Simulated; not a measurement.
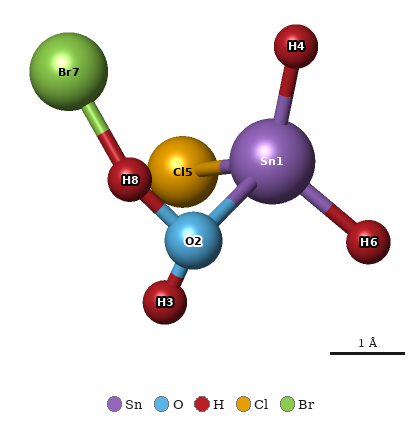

**Figure 1.** The input geometry (ball-and-stick view, seen at a tilt; atoms are numbered from 1 in the order of the input). Sticks mark near contacts. Bond lengths as drawn: Br–H 1.69 Å, Cl–Sn 2.33 Å, H–O 0.97 to 1.21 Å, H–Sn 1.69 to 1.71 Å and O–Sn 2.09 Å.

## Molecular dynamics of SnH4BrClO (part 1 of 3)

- system: SnH4BrClO
- method: RKS PBE0/def2-SVP

It belongs to a series of runs on one base structure; here: dynamics from the highest image of the converged band. Figures and captions count atoms from 1; the log counts them from 0 in places.

## Input
```yaml
crystal:
  periodic: [false, false, false]
  atoms:
    - { symbol: Sn, position_ang: [0.028212, -0.061757, -0.088842] }
    - { symbol: O, position_ang: [-0.065134, 0.150064, 1.984558] }
    - { symbol: H, position_ang: [-0.953328, 0.245607, 2.359792] }
    - { symbol: H, position_ang: [1.621664, 0.116628, -0.61194] }
    - { symbol: Cl, position_ang: [-1.522252, 1.427852, -0.989974] }
    - { symbol: H, position_ang: [-0.710935, -1.598141, -0.202442] }
    - { symbol: Br, position_ang: [1.433378, 2.524423, 1.533079] }
    - { symbol: H, position_ang: [0.549094, 1.190923, 2.064268] }
basis:
  gaussian: { orbitals: def2-SVP }
hamiltonian:
  xc: pbe0
md:
  timestep: 0.5
  n_steps: 200
  ensemble: nve
  temperature: 100.0
  initial_velocities: maxwell_boltzmann
  seed: 9319
```

Launch command:
```bash
dft run input.yaml --threads 4 --pin off --max-ram 5120MiB --backend cpu --events-out ev --progress --plain --runs-dir out
```

## What the program printed
```
Engine: dft, aarch64-unknown-linux-gnu
Functional definition: PBE0
  parameter a = 0.25
  parameter kappa = 0.804
  parameter beta = 0.06672455060314922
  exchange = (1 - a)*pbe_x(kappa = kappa, mu = beta*pi^2/3) + a*exact_x
  correlation = pbe_c(beta = beta)
1225 factors; integrals over basis functions are off by at most 3.7e-4 eV
mean field evaluation 1: about -90481.9919 eV, gradient 4.2e1 eV
mean field evaluation 2: about -90476.0012 eV, gradient 7.1e1 eV
mean field evaluation 4: about -90485.3575 eV, gradient 3.0e0 eV
mean field evaluation 8: about -90485.4042 eV, gradient 1.5e-1 eV
mean field evaluation 16: about -90485.4043 eV, gradient 4.4e-5 eV
mean field -90485.40428478 eV, -3325.2772742557 hartree, gradient 4.4e-5 eV, S^2 0.000000; 0 other end points of the search recorded, 0 dependent functions left out
the calculation of the forces begins
reference -90485.40431390 eV, -3325.2772753259 hartree; 43, 43 occupied and 67, 67 virtual orbitals, 1225 factors
md step     0: t =     0.00 fs  T =   100.0 K  F+E_penalty+E_count = -90485.40428478 eV  E_kin = 0.077556 eV  conserved = -90485.32672878 eV  (26 SCF iters)
these checks for a lower state are left out or cut short: starts, cluster_reference, orbital_swaps, neighbouring_geometries, increment
1225 factors; integrals over basis functions are off by at most 3.7e-4 eV
mean field -90485.40370581 eV, -3325.2772529789 hartree, gradient 1.9e-5 eV, S^2 0.000000; 0 other end points of the search recorded, 0 dependent functions left out
the calculation of the forces begins
reference -90485.40373492 eV, -3325.2772540488 hartree; 43, 43 occupied and 67, 67 virtual orbitals, 1225 factors
md step     1: t =     0.50 fs  T =    99.3 K  F+E_penalty+E_count = -90485.40370581 eV  E_kin = 0.076990 eV  conserved = -90485.32671619 eV  (24 SCF iters)
[... from here on the SCF iterations and repeated set-up lines of each step are left out, up to the last step ...]
md step     2: t =     1.00 fs  T =    97.3 K  F+E_penalty+E_count = -90485.40215917 eV  E_kin = 0.075474 eV  conserved = -90485.32668566 eV  (24 SCF iters)
md step     3: t =     1.50 fs  T =    94.7 K  F+E_penalty+E_count = -90485.40011828 eV  E_kin = 0.073467 eV  conserved = -90485.32665169 eV  (24 SCF iters)
md step     4: t =     2.00 fs  T =    92.2 K  F+E_penalty+E_count = -90485.39811414 eV  E_kin = 0.071486 eV  conserved = -90485.32662858 eV  (23 SCF iters)
md step     5: t =     2.50 fs  T =    90.1 K  F+E_penalty+E_count = -90485.39650922 eV  E_kin = 0.069884 eV  conserved = -90485.32662543 eV  (24 SCF iters)
md step     6: t =     3.00 fs  T =    88.6 K  F+E_penalty+E_count = -90485.39535718 eV  E_kin = 0.068715 eV  conserved = -90485.32664185 eV  (24 SCF iters)
md step     7: t =     3.50 fs  T =    87.3 K  F+E_penalty+E_count = -90485.39440318 eV  E_kin = 0.067734 eV  conserved = -90485.32666940 eV  (24 SCF iters)
md step     8: t =     4.00 fs  T =    85.8 K  F+E_penalty+E_count = -90485.39321866 eV  E_kin = 0.066524 eV  conserved = -90485.32669439 eV  (24 SCF iters)
md step     9: t =     4.50 fs  T =    83.4 K  F+E_penalty+E_count = -90485.39142050 eV  E_kin = 0.064718 eV  conserved = -90485.32670274 eV  (23 SCF iters)
md step    10: t =     5.00 fs  T =    80.2 K  F+E_penalty+E_count = -90485.38888307 eV  E_kin = 0.062195 eV  conserved = -90485.32668840 eV  (23 SCF iters)
md step    11: t =     5.50 fs  T =    76.3 K  F+E_penalty+E_count = -90485.38583107 eV  E_kin = 0.059174 eV  conserved = -90485.32665710 eV  (24 SCF iters)
md step    12: t =     6.00 fs  T =    72.4 K  F+E_penalty+E_count = -90485.38274766 eV  E_kin = 0.056123 eV  conserved = -90485.32662512 eV  (24 SCF iters)
md step    13: t =     6.50 fs  T =    69.0 K  F+E_penalty+E_count = -90485.38012354 eV  E_kin = 0.053513 eV  conserved = -90485.32661044 eV  (24 SCF iters)
md step    14: t =     7.00 fs  T =    66.5 K  F+E_penalty+E_count = -90485.37818114 eV  E_kin = 0.051559 eV  conserved = -90485.32662214 eV  (24 SCF iters)
md step    15: t =     7.50 fs  T =    64.6 K  F+E_penalty+E_count = -90485.37674054 eV  E_kin = 0.050087 eV  conserved = -90485.32665365 eV  (24 SCF iters)
md step    16: t =     8.00 fs  T =    62.7 K  F+E_penalty+E_count = -90485.37531784 eV  E_kin = 0.048631 eV  conserved = -90485.32668726 eV  (24 SCF iters)
md step    17: t =     8.50 fs  T =    60.2 K  F+E_penalty+E_count = -90485.37339466 eV  E_kin = 0.046690 eV  conserved = -90485.32670484 eV  (24 SCF iters)
md step    18: t =     9.00 fs  T =    56.7 K  F+E_penalty+E_count = -90485.37069701 eV  E_kin = 0.043999 eV  conserved = -90485.32669769 eV  (24 SCF iters)
md step    19: t =     9.50 fs  T =    52.4 K  F+E_penalty+E_count = -90485.36733250 eV  E_kin = 0.040663 eV  conserved = -90485.32666977 eV  (24 SCF iters)
md step    20: t =    10.00 fs  T =    47.8 K  F+E_penalty+E_count = -90485.36373269 eV  E_kin = 0.037099 eV  conserved = -90485.32663414 eV  (25 SCF iters)
md step    21: t =    10.50 fs  T =    43.6 K  F+E_penalty+E_count = -90485.36045237 eV  E_kin = 0.033846 eV  conserved = -90485.32660603 eV  (27 SCF iters)
md step    22: t =    11.00 fs  T =    40.4 K  F+E_penalty+E_count = -90485.35793143 eV  E_kin = 0.031335 eV  conserved = -90485.32659642 eV  (24 SCF iters)
md step    23: t =    11.50 fs  T =    38.3 K  F+E_penalty+E_count = -90485.35632112 eV  E_kin = 0.029713 eV  conserved = -90485.32660807 eV  (25 SCF iters)
md step    24: t =    12.00 fs  T =    37.1 K  F+E_penalty+E_count = -90485.35543959 eV  E_kin = 0.028805 eV  conserved = -90485.32663500 eV  (25 SCF iters)
md step    25: t =    12.50 fs  T =    36.4 K  F+E_penalty+E_count = -90485.35486971 eV  E_kin = 0.028206 eV  conserved = -90485.32666399 eV  (25 SCF iters)
md step    26: t =    13.00 fs  T =    35.4 K  F+E_penalty+E_count = -90485.35416459 eV  E_kin = 0.027484 eV  conserved = -90485.32668041 eV  (25 SCF iters)
md step    27: t =    13.50 fs  T =    34.0 K  F+E_penalty+E_count = -90485.35307530 eV  E_kin = 0.026400 eV  conserved = -90485.32667484 eV  (25 SCF iters)
md step    28: t =    14.00 fs  T =    32.3 K  F+E_penalty+E_count = -90485.35169338 eV  E_kin = 0.025044 eV  conserved = -90485.32664912 eV  (25 SCF iters)
md step    29: t =    14.50 fs  T =    30.7 K  F+E_penalty+E_count = -90485.35041929 eV  E_kin = 0.023802 eV  conserved = -90485.32661685 eV  (25 SCF iters)
md step    30: t =    15.00 fs  T =    29.9 K  F+E_penalty+E_count = -90485.34975067 eV  E_kin = 0.023154 eV  conserved = -90485.32659688 eV  (24 SCF iters)
md step    31: t =    15.50 fs  T =    30.2 K  F+E_penalty+E_count = -90485.34999388 eV  E_kin = 0.023392 eV  conserved = -90485.32660194 eV  (24 SCF iters)
md step    32: t =    16.00 fs  T =    31.5 K  F+E_penalty+E_count = -90485.35106991 eV  E_kin = 0.024439 eV  conserved = -90485.32663044 eV  (23 SCF iters)
md step    33: t =    16.50 fs  T =    33.4 K  F+E_penalty+E_count = -90485.35253890 eV  E_kin = 0.025872 eV  conserved = -90485.32666723 eV  (24 SCF iters)
md step    34: t =    17.00 fs  T =    35.0 K  F+E_penalty+E_count = -90485.35383088 eV  E_kin = 0.027138 eV  conserved = -90485.32669307 eV  (23 SCF iters)
md step    35: t =    17.50 fs  T =    35.9 K  F+E_penalty+E_count = -90485.35454088 eV  E_kin = 0.027845 eV  conserved = -90485.32669566 eV  (24 SCF iters)
md step    36: t =    18.00 fs  T =    36.0 K  F+E_penalty+E_count = -90485.35462099 eV  E_kin = 0.027946 eV  conserved = -90485.32667526 eV  (24 SCF iters)
md step    37: t =    18.50 fs  T =    35.8 K  F+E_penalty+E_count = -90485.35438137 eV  E_kin = 0.027739 eV  conserved = -90485.32664272 eV  (23 SCF iters)
md step    38: t =    19.00 fs  T =    35.7 K  F+E_penalty+E_count = -90485.35432392 eV  E_kin = 0.027710 eV  conserved = -90485.32661344 eV  (23 SCF iters)
md step    39: t =    19.50 fs  T =    36.5 K  F+E_penalty+E_count = -90485.35490349 eV  E_kin = 0.028303 eV  conserved = -90485.32660025 eV  (24 SCF iters)
md step    40: t =    20.00 fs  T =    38.3 K  F+E_penalty+E_count = -90485.35632590 eV  E_kin = 0.029717 eV  conserved = -90485.32660869 eV  (24 SCF iters)
md step    41: t =    20.50 fs  T =    41.0 K  F+E_penalty+E_count = -90485.35846000 eV  E_kin = 0.031825 eV  conserved = -90485.32663517 eV  (24 SCF iters)
md step    42: t =    21.00 fs  T =    44.1 K  F+E_penalty+E_count = -90485.36089459 eV  E_kin = 0.034226 eV  conserved = -90485.32666823 eV  (24 SCF iters)
md step    43: t =    21.50 fs  T =    47.0 K  F+E_penalty+E_count = -90485.36311874 eV  E_kin = 0.036426 eV  conserved = -90485.32669291 eV  (25 SCF iters)
md step    44: t =    22.00 fs  T =    49.1 K  F+E_penalty+E_count = -90485.36475538 eV  E_kin = 0.038058 eV  conserved = -90485.32669728 eV  (26 SCF iters)
md step    45: t =    22.50 fs  T =    50.4 K  F+E_penalty+E_count = -90485.36574349 eV  E_kin = 0.039064 eV  conserved = -90485.32667907 eV  (25 SCF iters)
md step    46: t =    23.00 fs  T =    51.2 K  F+E_penalty+E_count = -90485.36636860 eV  E_kin = 0.039720 eV  conserved = -90485.32664843 eV  (23 SCF iters)
md step    47: t =    23.50 fs  T =    52.2 K  F+E_penalty+E_count = -90485.36710339 eV  E_kin = 0.040480 eV  conserved = -90485.32662358 eV  (24 SCF iters)
md step    48: t =    24.00 fs  T =    53.8 K  F+E_penalty+E_count = -90485.36832843 eV  E_kin = 0.041708 eV  conserved = -90485.32662013 eV  (24 SCF iters)
md step    49: t =    24.50 fs  T =    56.0 K  F+E_penalty+E_count = -90485.37009305 eV  E_kin = 0.043451 eV  conserved = -90485.32664174 eV  (24 SCF iters)
md step    50: t =    25.00 fs  T =    58.5 K  F+E_penalty+E_count = -90485.37206413 eV  E_kin = 0.045388 eV  conserved = -90485.32667660 eV  (23 SCF iters)
md step    51: t =    25.50 fs  T =    60.6 K  F+E_penalty+E_count = -90485.37370182 eV  E_kin = 0.046996 eV  conserved = -90485.32670595 eV  (24 SCF iters)
md step    52: t =    26.00 fs  T =    61.7 K  F+E_penalty+E_count = -90485.37454826 eV  E_kin = 0.047834 eV  conserved = -90485.32671430 eV  (24 SCF iters)
md step    53: t =    26.50 fs  T =    61.6 K  F+E_penalty+E_count = -90485.37446327 eV  E_kin = 0.047765 eV  conserved = -90485.32669843 eV  (23 SCF iters)
md step    54: t =    27.00 fs  T =    60.6 K  F+E_penalty+E_count = -90485.37368313 eV  E_kin = 0.047016 eV  conserved = -90485.32666663 eV  (24 SCF iters)
md step    55: t =    27.50 fs  T =    59.4 K  F+E_penalty+E_count = -90485.37269699 eV  E_kin = 0.046063 eV  conserved = -90485.32663350 eV  (24 SCF iters)
md step    56: t =    28.00 fs  T =    58.5 K  F+E_penalty+E_count = -90485.37201923 eV  E_kin = 0.045406 eV  conserved = -90485.32661318 eV  (24 SCF iters)
md step    57: t =    28.50 fs  T =    58.5 K  F+E_penalty+E_count = -90485.37196668 eV  E_kin = 0.045353 eV  conserved = -90485.32661376 eV  (23 SCF iters)
md step    58: t =    29.00 fs  T =    59.2 K  F+E_penalty+E_count = -90485.37253092 eV  E_kin = 0.045897 eV  conserved = -90485.32663440 eV  (23 SCF iters)
md step    59: t =    29.50 fs  T =    60.2 K  F+E_penalty+E_count = -90485.37339114 eV  E_kin = 0.046725 eV  conserved = -90485.32666571 eV  (23 SCF iters)
md step    60: t =    30.00 fs  T =    61.1 K  F+E_penalty+E_count = -90485.37406251 eV  E_kin = 0.047369 eV  conserved = -90485.32669315 eV  (24 SCF iters)
md step    61: t =    30.50 fs  T =    61.1 K  F+E_penalty+E_count = -90485.37412380 eV  E_kin = 0.047421 eV  conserved = -90485.32670305 eV  (24 SCF iters)
md step    62: t =    31.00 fs  T =    60.3 K  F+E_penalty+E_count = -90485.37342849 eV  E_kin = 0.046739 eV  conserved = -90485.32668953 eV  (23 SCF iters)
md step    63: t =    31.50 fs  T =    58.7 K  F+E_penalty+E_count = -90485.37219146 eV  E_kin = 0.045532 eV  conserved = -90485.32665897 eV  (23 SCF iters)
md step    64: t =    32.00 fs  T =    57.1 K  F+E_penalty+E_count = -90485.37088741 eV  E_kin = 0.044259 eV  conserved = -90485.32662791 eV  (23 SCF iters)
md step    65: t =    32.50 fs  T =    55.9 K  F+E_penalty+E_count = -90485.36999488 eV  E_kin = 0.043381 eV  conserved = -90485.32661421 eV  (24 SCF iters)
md step    66: t =    33.00 fs  T =    55.6 K  F+E_penalty+E_count = -90485.36972392 eV  E_kin = 0.043098 eV  conserved = -90485.32662607 eV  (27 SCF iters)
md step    67: t =    33.50 fs  T =    55.7 K  F+E_penalty+E_count = -90485.36989312 eV  E_kin = 0.043237 eV  conserved = -90485.32665636 eV  (24 SCF iters)
md step    68: t =    34.00 fs  T =    55.9 K  F+E_penalty+E_count = -90485.37003731 eV  E_kin = 0.043350 eV  conserved = -90485.32668747 eV  (25 SCF iters)
md step    69: t =    34.50 fs  T =    55.4 K  F+E_penalty+E_count = -90485.36967699 eV  E_kin = 0.042975 eV  conserved = -90485.32670185 eV  (25 SCF iters)
md step    70: t =    35.00 fs  T =    54.0 K  F+E_penalty+E_count = -90485.36858723 eV  E_kin = 0.041895 eV  conserved = -90485.32669190 eV  (25 SCF iters)
md step    71: t =    35.50 fs  T =    51.9 K  F+E_penalty+E_count = -90485.36691878 eV  E_kin = 0.040256 eV  conserved = -90485.32666245 eV  (25 SCF iters)
md step    72: t =    36.00 fs  T =    49.6 K  F+E_penalty+E_count = -90485.36512698 eV  E_kin = 0.038500 eV  conserved = -90485.32662695 eV  (24 SCF iters)
md step    73: t =    36.50 fs  T =    47.9 K  F+E_penalty+E_count = -90485.36376444 eV  E_kin = 0.037164 eV  conserved = -90485.32660054 eV  (24 SCF iters)
md step    74: t =    37.00 fs  T =    47.3 K  F+E_penalty+E_count = -90485.36324405 eV  E_kin = 0.036650 eV  conserved = -90485.32659375 eV  (24 SCF iters)
md step    75: t =    37.50 fs  T =    47.8 K  F+E_penalty+E_count = -90485.36367230 eV  E_kin = 0.037063 eV  conserved = -90485.32660883 eV  (24 SCF iters)
md step    76: t =    38.00 fs  T =    49.2 K  F+E_penalty+E_count = -90485.36481390 eV  E_kin = 0.038175 eV  conserved = -90485.32663892 eV  (24 SCF iters)
md step    77: t =    38.50 fs  T =    51.0 K  F+E_penalty+E_count = -90485.36619970 eV  E_kin = 0.039529 eV  conserved = -90485.32667055 eV  (24 SCF iters)
md step    78: t =    39.00 fs  T =    52.4 K  F+E_penalty+E_count = -90485.36733790 eV  E_kin = 0.040649 eV  conserved = -90485.32668905 eV  (24 SCF iters)
md step    79: t =    39.50 fs  T =    53.2 K  F+E_penalty+E_count = -90485.36794315 eV  E_kin = 0.041258 eV  conserved = -90485.32668523 eV  (24 SCF iters)
md step    80: t =    40.00 fs  T =    53.4 K  F+E_penalty+E_count = -90485.36807579 eV  E_kin = 0.041415 eV  conserved = -90485.32666118 eV  (24 SCF iters)
md step    81: t =    40.50 fs  T =    53.5 K  F+E_penalty+E_count = -90485.36810611 eV  E_kin = 0.041475 eV  conserved = -90485.32663066 eV  (24 SCF iters)
md step    82: t =    41.00 fs  T =    54.0 K  F+E_penalty+E_count = -90485.36850129 eV  E_kin = 0.041889 eV  conserved = -90485.32661220 eV  (25 SCF iters)
md step    83: t =    41.50 fs  T =    55.3 K  F+E_penalty+E_count = -90485.36954289 eV  E_kin = 0.042925 eV  conserved = -90485.32661798 eV  (24 SCF iters)
md step    84: t =    42.00 fs  T =    57.4 K  F+E_penalty+E_count = -90485.37114261 eV  E_kin = 0.044497 eV  conserved = -90485.32664578 eV  (25 SCF iters)
md step    85: t =    42.50 fs  T =    59.6 K  F+E_penalty+E_count = -90485.37287516 eV  E_kin = 0.046195 eV  conserved = -90485.32668053 eV  (25 SCF iters)
md step    86: t =    43.00 fs  T =    61.3 K  F+E_penalty+E_count = -90485.37420799 eV  E_kin = 0.047504 eV  conserved = -90485.32670375 eV  (25 SCF iters)
md step    87: t =    43.50 fs  T =    62.0 K  F+E_penalty+E_count = -90485.37478560 eV  E_kin = 0.048082 eV  conserved = -90485.32670376 eV  (25 SCF iters)
md step    88: t =    44.00 fs  T =    61.8 K  F+E_penalty+E_count = -90485.37460769 eV  E_kin = 0.047926 eV  conserved = -90485.32668167 eV  (25 SCF iters)
md step    89: t =    44.50 fs  T =    61.1 K  F+E_penalty+E_count = -90485.37401728 eV  E_kin = 0.047369 eV  conserved = -90485.32664871 eV  (27 SCF iters)
md step    90: t =    45.00 fs  T =    60.5 K  F+E_penalty+E_count = -90485.37352860 eV  E_kin = 0.046909 eV  conserved = -90485.32662006 eV  (24 SCF iters)
```

Time and hardware: the PBE0/def2-SVP dynamics run behind this (8 atoms in its input) took 6.6 min on 4 threads of Arm Neoverse V1, with a peak memory of 0.3 GiB. The host was shared, and the program was a development build.
